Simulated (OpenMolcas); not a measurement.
# A workflow on [CSO3F3]− (SMILES [O-]S(=O)(=O)C(F)(F)F), part 2 of 3

OpenMolcas 26.06. The steps go on from the part before.

### 5 An energy scan at SC-NEVPT2(2,2)/ANO-R1 (sfX2C, RICD fitting, pt2 variant SC-NEVPT2) (run 4)

The input, step4.inp:

```
>>> EXPORT MOLCAS_PRINT=2
>>> COPY $CurrDir/step2.RasOrb $Project.RasOrb
>>> ForEach K in (1, 2, 3, 4, 5, 6, 7, 8, 9)
&GATEWAY
Coord=$CurrDir/point$K.xyz
Basis=ANO-R1
Group=NoSym
RICD
&SEWARD
&RASSCF
FileOrb=$Project.RasOrb
Spin=1
Nactel=2 0 0
Inactive=36
Ras2=2
OrbListing=Nothing
OrbAppear=Compact
&CASPT2
SC-NEVPT2
Frozen=12
>>> EndDo
```

Run with:

```sh
$ export MOLCAS_MEM=1860
$ pymolcas step4.inp > step4.log
```

Output:

```text
--- Start Module: gateway ---

                                              &GATEWAY

                       available to each process: 1.9 GB of memory, 1 thread

++    Symmetry information:
      ---------------------

                    Character Table for C1

                             E
                    a        1  x, y, xy, Rz, z, xz, Ry, yz, Rx, I
--

++    Basis set information:
      ----------------------

      Basis set label: O.ANO-R...3S2P1D.

      Electronic valence basis set:
      ------------------
      Associated Effective Charge   8.000000 au
      Associated Actual Charge      8.000000 au
      Nuclear Model: Finite nucleus - Gaussian distribution
        Gaussian exponent, Xi/bohr**(-2):  5.86314E+08

      Shell  nPrim  nBasis  Cartesian Spherical Contaminant
         s      13       3        X
         p       8       2        X
         d       4       1                 X

      Basis set label: S.ANO-R...4S3P1D.

      Electronic valence basis set:
      ------------------
      Associated Effective Charge  16.000000 au
      Associated Actual Charge     16.000000 au
      Nuclear Model: Finite nucleus - Gaussian distribution
        Gaussian exponent, Xi/bohr**(-2):  4.04080E+08

      Shell  nPrim  nBasis  Cartesian Spherical Contaminant
         s      17       4        X
         p      11       3        X
         d       7       1                 X

      Basis set label: O.ANO-R...3S2P1D.

      Electronic valence basis set:
      ------------------
      Associated Effective Charge   8.000000 au
      Associated Actual Charge      8.000000 au
      Nuclear Model: Finite nucleus - Gaussian distribution
        Gaussian exponent, Xi/bohr**(-2):  5.86314E+08

      Shell  nPrim  nBasis  Cartesian Spherical Contaminant
         s      13       3        X
         p       8       2        X
         d       4       1                 X

      Basis set label: C.ANO-R...3S2P1D.

      Electronic valence basis set:
      ------------------
      Associated Effective Charge   6.000000 au
      Associated Actual Charge      6.000000 au
      Nuclear Model: Finite nucleus - Gaussian distribution
        Gaussian exponent, Xi/bohr**(-2):  6.80775E+08

      Shell  nPrim  nBasis  Cartesian Spherical Contaminant
         s      12       3        X
         p       7       2        X
         d       3       1                 X

      Basis set label: F.ANO-R...3S2P1D.

      Electronic valence basis set:
      ------------------
      Associated Effective Charge   9.000000 au
      Associated Actual Charge      9.000000 au
      Nuclear Model: Finite nucleus - Gaussian distribution
        Gaussian exponent, Xi/bohr**(-2):  5.35469E+08

      Shell  nPrim  nBasis  Cartesian Spherical Contaminant
         s      13       3        X
         p       8       2        X
         d       4       1                 X
--

++    Molecular structure info:
      -------------------------

                    ************************************************
                    **** Cartesian Coordinates / bohr, angstrom ****
                    ************************************************

     Center  Label                x              y              z                     x              y              z
        1      O1              -0.671718      -3.212510       0.910706             -0.355458      -1.699987       0.481925
        2      S2               0.972264      -1.616132       0.014834              0.514500      -0.855220       0.007850
        3      O3               3.065344      -1.025743       1.671387              1.622110      -0.542800       0.884460
[... 4 lines of this table left out ...]
        8      F8              -2.900484       1.231780      -1.471492             -1.534870       0.651830      -0.778680

                    ***************************************
                    *    InterNuclear Distances / bohr    *
                    ***************************************

               1 O1            2 S2            3 O3            4 O4            5 C5            6 F6
    1 O1       0.000000
    2 S2       2.460424        0.000000
    3 O3       4.396159        2.733808        0.000000
    4 O4       4.396175        2.733825        4.625006        0.000000
    5 C5       4.691976        3.502310        4.883165        4.883199        0.000000
    6 F6       5.516442        5.031671        5.630735        7.110939        2.534847        0.000000
    7 F7       6.882440        5.031723        5.634495        5.630832        2.534850        4.073284
    8 F8       5.513073        5.031694        7.110921        5.634499        2.534844        4.073289

               7 F7            8 F8
    7 F7       0.000000
    8 F8       4.073275        0.000000

                    *******************************************
                    *    InterNuclear Distances / angstrom    *
                    *******************************************

               1 O1            2 S2            3 O3            4 O4            5 C5            6 F6
    1 O1       0.000000
    2 S2       1.302001        0.000000
    3 O3       2.326347        1.446669        0.000000
    4 O4       2.326356        1.446678        2.447448        0.000000
    5 C5       2.482887        1.853343        2.584060        2.584078        0.000000
    6 F6       2.919176        2.662645        2.979657        3.762947        1.341383        0.000000
    7 F7       3.642031        2.662673        2.981647        2.979708        1.341385        2.155489
    8 F8       2.917393        2.662658        3.762937        2.981649        1.341382        2.155492

[... 142 lines left out ...]
                                         RASSCF iterations: Energy and convergence statistics
[... 22 lines left out ...]
      conf/sym  11     Coeff  Weight
[... 24 lines left out ...]
      Final state energy(ies):
[... 100 lines left out ...]
      Spin density orbitals for root   1 are written to the SPDORB.1 file
[... 93 lines left out ...]
      Reference energy:        -960.0254036783
[... 16 lines left out ...]
      Total energy:            -961.4020857731
[... 313 lines left out ...]
      Convergence after 28 iterations
[... 16 lines left out ...]
      Natural orbitals and occupation numbers for root  1
[... 23 lines left out ...]
::    RASSCF root number  1 Total energy:   -960.05587816
[... 107 lines left out ...]
 ###    WARNING: User changed nr of frozen orbitals.                         ###
[... 84 lines left out ...]
      Total energy:            -961.4418441117
[... 15 lines left out ...]
      Reference weight:           0.73915
[... 318 lines left out ...]
      Note: transformation to natural orbitals
[... 12 lines left out ...]
      *                                                    Final results                                                     *
[... 20 lines left out ...]
      Von Neumann Entropy (Root   1) =  0.09625
[... 151 lines left out ...]
      Imaginary shift                            0.00
[... 40 lines left out ...]
      Reference weight:           0.73490
[... 27 lines left out ...]
::    SC-NEVPT2 Root  1     Total energy:   -961.42488664
[... 306 lines left out ...]
      printout of CI-coefficients larger than  0.05 for root  1
[... 12 lines left out ...]
++    Final optimization conditions:
[... 46 lines left out ...]
      Dipole Moment (debye):
[... 140 lines left out ...]
 Compute H0 matrices for state    1
[... 29 lines left out ...]
  FINAL SC-NEVPT2 RESULT:
[... 237 lines left out ...]
      Nuclear repulsion energy =  530.04081590
[... 90 lines left out ...]
      energy=    -959.921629
[... 15 lines left out ...]
      RASSCF energy for state  1                   -959.92162894
[... 107 lines left out ...]
      Natural orbitals for root   1 are written to the RASORB.1 file
[... 92 lines left out ...]
  FINAL PC-NEVPT2 RESULT:
[... 15 lines left out ...]
      Reference energy:        -959.9216289428
[... 304 lines left out ...]
                                         RASSCF iterations: Energy and convergence statistics
[... 22 lines left out ...]
      conf/sym  11     Coeff  Weight
[... 24 lines left out ...]
      Final state energy(ies):
[... 97 lines left out ...]
      Spin density orbitals for root   1 are written to the SPDORB.1 file
[... 93 lines left out ...]
      Reference energy:        -959.8670760803
[... 16 lines left out ...]
      Total energy:            -961.2266913863
[... 311 lines left out ...]
      Convergence after 59 iterations
[... 16 lines left out ...]
      Natural orbitals and occupation numbers for root  1
[... 23 lines left out ...]
::    RASSCF root number  1 Total energy:   -959.83640548
[... 107 lines left out ...]
 ###    WARNING: User changed nr of frozen orbitals.                         ###
[... 84 lines left out ...]
      Total energy:            -961.1567853388
[... 15 lines left out ...]
      Reference weight:           0.74514
[... 317 lines left out ...]
      Note: transformation to natural orbitals
[... 12 lines left out ...]
      *                                                    Final results                                                     *
[... 20 lines left out ...]
      Von Neumann Entropy (Root   1) =  0.11359
[... 153 lines left out ...]
      Imaginary shift                            0.00
[... 40 lines left out ...]
      Reference weight:           0.74675
[... 27 lines left out ...]
::    SC-NEVPT2 Root  1     Total energy:   -961.13860446
[... 306 lines left out ...]
      printout of CI-coefficients larger than  0.05 for root  1
[... 12 lines left out ...]
++    Final optimization conditions:
[... 46 lines left out ...]
      Dipole Moment (debye):
[... 22 lines left out ...]
      LoProp Charges per center

                   O1       S2       O3       O4       C5       F6       F7       F8
      Nuclear      8.0000  16.0000   8.0000   8.0000   6.0000   9.0000   9.0000   9.0000
      Electronic  -8.0061 -14.8875  -8.8932  -8.8932  -5.4823  -9.2800  -9.2777  -9.2801

      Total       -0.0061   1.1125  -0.8932  -0.8932   0.5177  -0.2800  -0.2777  -0.2801
--

      Natural Bond Order analysis for root number:  1

++    Natural Bond Order analysis
      ---------------------------
      Based on LoProp computed density
      -------------------------------------------------------------------------------------
      Atom A       Atom B       Bond Order
        S2           C5             0.794
      -------------------------------------------------------------------------------------
      NBO located      1.587 electrons involved in    1 bonds.
      NBO located      1.000 non-bonded electrons on atom O1
      NBO located      0.990 non-bonded electrons on atom O1
      NBO located      1.002 non-bonded electrons on atom S2
      NBO located      1.000 non-bonded electrons on atom S2
      NBO located      0.999 non-bonded electrons on atom S2
      NBO located      0.997 non-bonded electrons on atom S2
      NBO located      0.998 non-bonded electrons on atom S2
      NBO located      0.999 non-bonded electrons on atom O3
      NBO located      0.968 non-bonded electrons on atom O3
      NBO located      0.999 non-bonded electrons on atom O4
      NBO located      1.015 non-bonded electrons on atom O4
      NBO located      0.961 non-bonded electrons on atom O4
      NBO located      0.995 non-bonded electrons on atom C5
      NBO located      1.000 non-bonded electrons on atom F6
      NBO located      1.015 non-bonded electrons on atom F6
      NBO located      1.000 non-bonded electrons on atom F7
      NBO located      1.000 non-bonded electrons on atom F8
      NBO located      0.994 non-bonded electrons on atom F8
      The remaining   19.778 electrons are to be considered as diffuse
--

--

      Average orbitals are written to the RASORB file
      Natural orbitals for root   1 are written to the RASORB.1 file
      Spin density orbitals for root   1 are written to the SPDORB.1 file

--- Stop Module: rasscf /rc=_RC_ALL_IS_WELL_ ---
--- Module rasscf spent 40 seconds ---

--- Start Module: caspt2 ---

                                              &CASPT2

                       available to each process: 1.9 GB of memory, 1 thread

 ###############################################################################
 ###    WARNING: User changed nr of frozen orbitals.                         ###
 ###############################################################################

++    Wave function specifications:
      -----------------------------

      Number of closed shell electrons          48
      Number of electrons in active shells       2
      Max number of holes in RAS1 space          0
      Max number of electrons in RAS3 space      0
      Number of inactive orbitals               24
      Number of active orbitals                  2
      Number of secondary orbitals              78
      Spin quantum number                      0.0
      State symmetry                             1
      Number of CSFs                             3
      Number of CASSCF root(s) available         1
      NEVPT2 state passed to geometry opt.       1
      A file JOBMIX will be created
      This is a CASSCF or RASSCF reference function
--

++    Orbital specifications:
      -----------------------

      Symmetry species                           1
                                                 a
      Frozen orbitals                           12
      Inactive orbitals                         24
      Active orbitals                            2
      Secondary orbitals                        78
      Deleted orbitals                           0
      Number of basis functions                116
--

++    NEVPT2 specifications:
      ----------------------

      Type of calculation                        SS-NEVPT2
      Internal contraction for energies          partially and strongly contracted
                                                 (PC-NEVPT2 and SC-NEVPT2)
      Denominator threshold for SC-NEVPT2        1.00E-09
      Fock operator                              state-specific
      0th-order Hamiltonian                      DYALL
      IPEA shift                                 0.00
      Real shift                                 0.00
      Imaginary shift                            0.00
      The input orbitals will be transformed to quasi-canonical
--

--------------------------------------------------------------------------------
 Estimated memory requirements:
  POLY3 :                   250070
  RHS:                     2141864
  SIGMA :                  2098600
  PRPCTL:                        0
 Available workspace:    232480698

++ NEVPT2 computation for group   1

********************************************************************************
 Multi-State initialization phase begins for group   1
--------------------------------------------------------------------------------
********************************************************************************
 Compute H0 matrices for state    1
--------------------------------------------------------------------------------
--------------------------------------------------------------------------------
 H0 matrices have been computed.

********************************************************************************
  NEVPT2 EQUATION SOLUTION
--------------------------------------------------------------------------------

  Total nr of NEVPT2 parameters:
   Before reduction:     2164230
   After  reduction:     2146089

 Variance of |WF0>:       6.1424897823
-----------------------------------------------------------------------------------------------------------------------------

  FINAL PC-NEVPT2 RESULT:

      Reference energy:        -959.8228085931
      E2 (Non-variational):      -1.3093581386
      E2 (Variational):          -1.3093581386
      Total energy:            -961.1321667317
      Residual norm:              0.0000000000
      Reference weight:           0.74743

      Contributions to the PC-NEVPT2 correlation energy
      Active & Virtual Only:         -0.0046948572
      One Inactive Excited:          -0.0312451717
      Two Inactive Excited:          -1.2734181097

  FINAL SC-NEVPT2 RESULT:

      Reference energy:        -959.8228085931
      E2 (Non-variational):      -1.3093313652
      E2 (Variational):          -1.3093313652
      Total energy:            -961.1321399583
      Residual norm:              0.0000000000
      Reference weight:           0.74744

      Contributions to the SC-NEVPT2 correlation energy
      Active & Virtual only:         -0.0046948753
      One Inactive Excited:          -0.0312184607
      Two Inactive Excited:          -1.2734180292

   (Skip denominator check etc. with SC-NEVPT2 wavefunction)

   (Skipping property calculation,
    use PROP keyword to activate)
--

  Total SC-NEVPT2 energies:
::    SC-NEVPT2 Root  1     Total energy:   -961.13213996

  A NEW JOBIPH FILE NAMED 'JOBMIX' IS PREPARED.
********************************************************************************
--- Stop Module: caspt2 /rc=_RC_ALL_IS_WELL_ ---
--- Module caspt2 spent 1 second ---

>>> END FOREACH

.##################.
.# Happy landing! #.
.##################.

    Timing: Wall=231.75 User=220.93 System=10.66
```

It took 3.9 min on 1 thread of Arm Neoverse V1, shared host; peak memory 0.12 GiB.

The scan, from its lowest point:

| S2–O1 (Å) | energy (kJ/mol) |
| --- | --- |
| 1.302 | 104.1 |
| 1.447 | 0.0 |
| 1.591 | 44.2 |
| 1.808 | 195.5 |
| 2.098 | 397.2 |
| 2.459 | 564.6 |
| 2.893 | 748.2 |
| 3.472 | 795.8 |
| 4.340 | 812.8 |

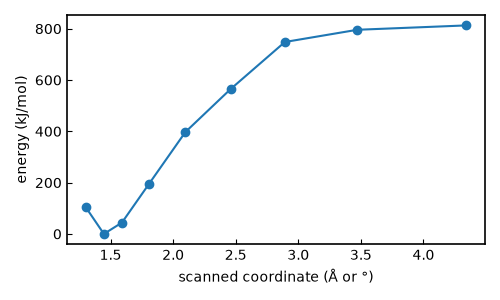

Energy along the scan.

[end of part 2 of 3]
